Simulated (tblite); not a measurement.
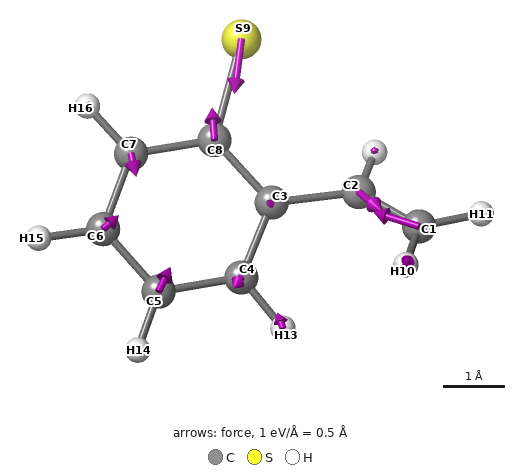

Starting geometry of C8H7S (multiplicity 2) with the computed forces as purple arrows. A ball-and-stick model, seen at a tilt.

The calculation used GFN2-xTB geometry optimisation, gas phase in tblite 0.8.0. 

Is this structure relaxed? If not, where do the atoms go?

It isn't relaxed: the largest force vector, on the S atom, is 1.94 eV/Å. The final displacements have little in common with the starting forces (cosine between the two patterns 0.16). After 75 geometry steps the energy has fallen by 21.8 kJ/mol. An H atom moves most after the best rigid fit: 0.54 Å. By element the largest moves are H 0.54 Å, C 0.17 Å, S 0.17 Å. Some distances before and after: C–S 1.822 → 1.717 Å, C–C 1.357 → 1.331 Å, C–C 1.401 → 1.375 Å, C–H 1.097 → 1.079 Å. Among the angles between lasting bonds that change: H–C–H 118.7° → 115.9°, C–C–C 122.3° → 119.6°, C–C–S 115.6° → 118.0°. Among other motions, torsion angles change about C–C by about 25°. The run took 0.57 s on 1 thread of Arm Neoverse V1, on a shared host.
